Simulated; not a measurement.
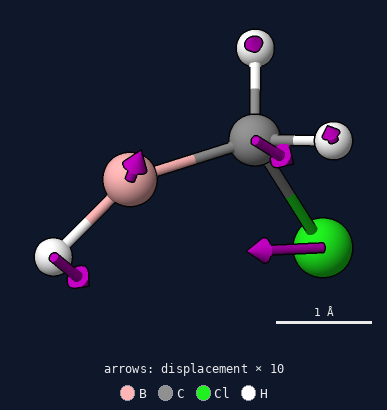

This is a relaxation of CH₃BCl (multiplicity 2). The starting structure is drawn; purple arrows show the displacements, 10 times their true length. The two geometries are superimposed by the best rigid fit.

A ball-and-stick model, seen from a free direction.

Method: UKS PBE0-D4/def2-TZVP. Set-up: force threshold 0.005 eV/Å; at most 200 steps.

What happened in the run?

Answer. After 5 accepted moves (6 points after the start) the energy has fallen by 2.85 kcal/mol. The largest force component goes from 1.3 to 0.0015 eV/Å. The line search rejected the trial step at point 2 of the run, counted from 0. The largest move after the best rigid fit is that of the Cl atom, 0.098 Å. Largest moves by element: Cl 0.098 Å, H 0.074 Å, C 0.069 Å, B 0.040 Å. Among the contacts that change: C–Cl 1.943 → 1.813 Å, B–C 1.488 → 1.526 Å, B–H 1.152 → 1.189 Å, C–H 1.088 → 1.095 Å. Among the angles between lasting bonds that change: C–B–H 141.5° → 133.6°, Cl–C–H 100.6° → 106.9°, B–C–H 115.2° → 110.2°. Cost: 40 s on 2 threads of AMD EPYC 7R43 64-Core, on a shared host.
